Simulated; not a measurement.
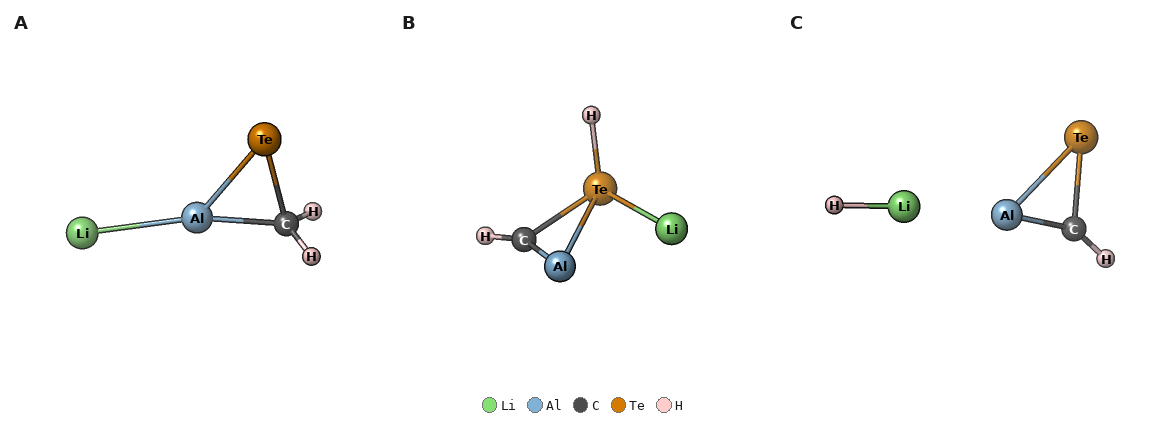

3 stationary structures of one formula. Geometries: PBE-D4/def2-SVP. Electronic energies: PBE-D4/def2-SVP, without zero-point energy. No frequency run is at hand to confirm each as a minimum.

Which is lowest in energy, and by how much?

A is lowest (Cs); B lies 1.535 eV above it (C1), C lies 2.645 eV above it (C1).

Run times: 3 timed runs behind this (inputs of 6 atoms) needed 28 to 64 s of wall time each, on 2 threads of Arm Neoverse N1. The hosts were shared, so the times are rough. The program was a development build.
